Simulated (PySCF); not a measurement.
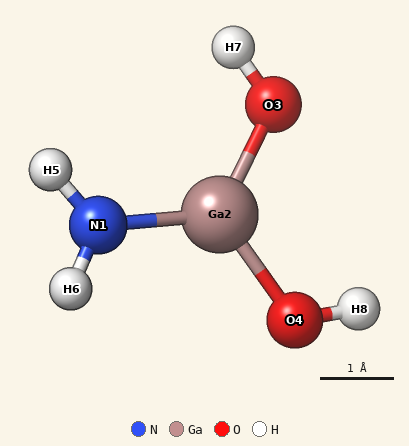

The structure (ball-and-stick view, seen at a tilt; atoms are numbered from 1 in the order of the input). Sticks mark near contacts. Bond lengths as drawn: Ga–N 1.80 Å, Ga–O 1.78 to 1.79 Å, H–N 1.01 Å and H–O 0.96 Å.

Run report: GaNH4O2, reaction-energy calculation

System: GaNH4O2, SMILES [NH2][Ga]([OH])[OH].
Method: PBE0-D3(BJ)/def2-TZVPD reaction energy of separated species, gas phase (PySCF 2.14.0).

The geometry comes from this level: PBE0-D3(BJ)/def2-SVPD.

**The input**
```
{"job": {"kind": "react", "xc": "PBE0", "basis": "def2-TZVPD", "disp": "d3bj"}, "charge": 0, "multiplicity": 1}
-1 GaH3O3 charge 0 multiplicity 1
O      1.714160    -0.194290     0.003980
Ga    -0.063790    -0.023730     0.086570
O     -1.028000     1.148830    -0.841400
O     -0.950940    -1.104850     1.176990
H      2.184180     0.397620    -0.588330
H     -0.538650     1.730830    -1.427800
H     -0.390830    -1.719890     1.658860

-1 H3N charge 0 multiplicity 1
N      0.000810    -0.001700     0.284440
H      0.898140    -0.301070    -0.085750
H     -0.704190    -0.622220    -0.102590
H     -0.181230     0.926060    -0.087020

+1 GaH4NO2 charge 0 multiplicity 1
N      0.918700    -0.428470    -1.141150
Ga    -0.237380     0.010820     0.168670
O      0.061610     1.231800     1.444030
O     -1.820190    -0.810030     0.234480
H      1.833510    -0.020480    -1.260270
H      0.709760    -1.127600    -1.838980
H      0.917390     1.666540     1.433400
H     -2.381670    -0.522970     0.959420

+1 H2O charge 0 multiplicity 1
O      0.000550     0.389350    -0.006200
H      0.762620    -0.195740     0.002420
H     -0.763170    -0.193580     0.003770
```

The first line tells a small driver script what to run in PySCF; the rest is the geometry in Å.

Launched with:
```bash
OMP_NUM_THREADS=1 python <driver script> task.json out
```

**What the program printed**
```
species 1 (GaH3O3)
coarse grid: 30376 points
cycle   1  E = -2151.6954735627  dE = -4.438e-02  |g| = 1.474e+00  |ddm| = 2.236e+00
cycle   2  E = -2150.9235161441  dE =  7.720e-01  |g| = 2.568e+00  |ddm| = 2.765e+00
cycle   3  E = -2152.0324932059  dE = -1.109e+00  |g| = 1.272e-01  |ddm| = 1.917e+00
cycle   4  E = -2152.0340359868  dE = -1.543e-03  |g| = 1.016e-01  |ddm| = 1.354e-01
cycle   5  E = -2152.0354154632  dE = -1.379e-03  |g| = 2.459e-02  |ddm| = 6.753e-02
cycle   6  E = -2152.0355168531  dE = -1.014e-04  |g| = 6.001e-03  |ddm| = 1.871e-02
cycle   7  E = -2152.0355217600  dE = -4.907e-06  |g| = 1.605e-03  |ddm| = 4.728e-03
final grid: 63032 points
cycle   8  E = -2152.0354894211  dE =  3.992e-07  |g| = 2.373e-03  |ddm| = 2.825e-03
cycle   9  E = -2152.0354878977  dE =  1.523e-06  |g| = 3.836e-03  |ddm| = 3.646e-03
cycle  10  E = -2152.0354902679  dE = -2.370e-06  |g| = 4.083e-04  |ddm| = 2.370e-03
cycle  11  E = -2152.0354902906  dE = -2.262e-08  |g| = 4.099e-05  |ddm| = 2.456e-04
cycle  12  E = -2152.0354902908  dE = -2.747e-10  |g| = 1.513e-05  |ddm| = 3.871e-05
converged SCF energy = -2152.0354902908

species 2 (H3N)
coarse grid: 2928 points
cycle   1  E = -56.4894694615  dE = -9.632e-02  |g| = 3.707e-01  |ddm| = 1.101e+00
cycle   2  E = -56.4630471347  dE =  2.642e-02  |g| = 5.179e-01  |ddm| = 4.425e-01
cycle   3  E = -56.5201499052  dE = -5.710e-02  |g| = 1.575e-02  |ddm| = 2.484e-01
cycle   4  E = -56.5201984009  dE = -4.850e-05  |g| = 3.353e-03  |ddm| = 8.640e-03
cycle   5  E = -56.5202005715  dE = -2.171e-06  |g| = 3.221e-04  |ddm| = 2.234e-03
final grid: 27112 points
cycle   6  E = -56.5150247993  dE = -1.142e-05  |g| = 5.647e-03  |ddm| = 1.597e-02
cycle   7  E = -56.5150192737  dE =  5.526e-06  |g| = 7.730e-03  |ddm| = 5.867e-03
cycle   8  E = -56.5150311755  dE = -1.190e-05  |g| = 1.407e-04  |ddm| = 3.493e-03
cycle   9  E = -56.5150311799  dE = -4.376e-09  |g| = 3.181e-05  |ddm| = 9.425e-05
cycle  10  E = -56.5150311802  dE = -2.912e-10  |g| = 3.541e-06  |ddm| = 2.834e-05
converged SCF energy = -56.5150311802

species 3 (GaH4NO2)
coarse grid: 32784 points
cycle   1  E = -2131.8880723644  dE = -1.174e-01  |g| = 1.336e+00  |ddm| = 2.317e+00
cycle   2  E = -2131.2709472154  dE =  6.171e-01  |g| = 2.304e+00  |ddm| = 2.508e+00
cycle   3  E = -2132.1564183361  dE = -8.855e-01  |g| = 1.968e-01  |ddm| = 1.753e+00
cycle   4  E = -2132.1619268757  dE = -5.509e-03  |g| = 1.065e-01  |ddm| = 1.820e-01
cycle   5  E = -2132.1638706971  dE = -1.944e-03  |g| = 1.624e-02  |ddm| = 5.984e-02
cycle   6  E = -2132.1639170259  dE = -4.633e-05  |g| = 4.811e-03  |ddm| = 1.271e-02
cycle   7  E = -2132.1639204323  dE = -3.406e-06  |g| = 1.667e-03  |ddm| = 3.515e-03
final grid: 68192 points
cycle   8  E = -2132.1639172791  dE =  6.562e-07  |g| = 2.732e-03  |ddm| = 4.344e-03
cycle   9  E = -2132.1639147472  dE =  2.532e-06  |g| = 4.712e-03  |ddm| = 4.546e-03
cycle  10  E = -2132.1639184843  dE = -3.737e-06  |g| = 3.859e-04  |ddm| = 2.961e-03
cycle  11  E = -2132.1639185037  dE = -1.938e-08  |g| = 3.101e-05  |ddm| = 2.336e-04
cycle  12  E = -2132.1639185038  dE = -1.778e-10  |g| = 1.012e-05  |ddm| = 3.122e-05
converged SCF energy = -2132.1639185038

species 4 (H2O)
coarse grid: 2328 points
cycle   1  E = -76.3044314622  dE = -5.298e-03  |g| = 6.571e-01  |ddm| = 9.011e-01
cycle   2  E = -76.1882121759  dE =  1.162e-01  |g| = 1.036e+00  |ddm| = 7.256e-01
cycle   3  E = -76.3820312522  dE = -1.938e-01  |g| = 3.132e-02  |ddm| = 4.396e-01
cycle   4  E = -76.3822135537  dE = -1.823e-04  |g| = 5.864e-03  |ddm| = 1.606e-02
cycle   5  E = -76.3822186926  dE = -5.139e-06  |g| = 7.850e-04  |ddm| = 2.507e-03
final grid: 21952 points
cycle   6  E = -76.3808944412  dE = -1.510e-05  |g| = 3.448e-03  |ddm| = 9.317e-03
cycle   7  E = -76.3808924755  dE =  1.966e-06  |g| = 4.752e-03  |ddm| = 3.321e-03
cycle   8  E = -76.3808961916  dE = -3.716e-06  |g| = 2.518e-04  |ddm| = 1.965e-03
cycle   9  E = -76.3808962022  dE = -1.061e-08  |g| = 2.399e-05  |ddm| = 1.101e-04
cycle  10  E = -76.3808962024  dE = -1.123e-10  |g| = 3.292e-06  |ddm| = 1.516e-05
converged SCF energy = -76.3808962024

Reaction energy = 3.336 kcal/mol
```

**Key numbers**

| quantity | value |
| --- | --- |
| outcome | converged |
| hardware | 1 CPU thread, shared host |
| wall time | 31 s |
| peak memory | 0.64 GiB |

Hardware used: one thread of Arm Neoverse N1. The machine was shared with other jobs.
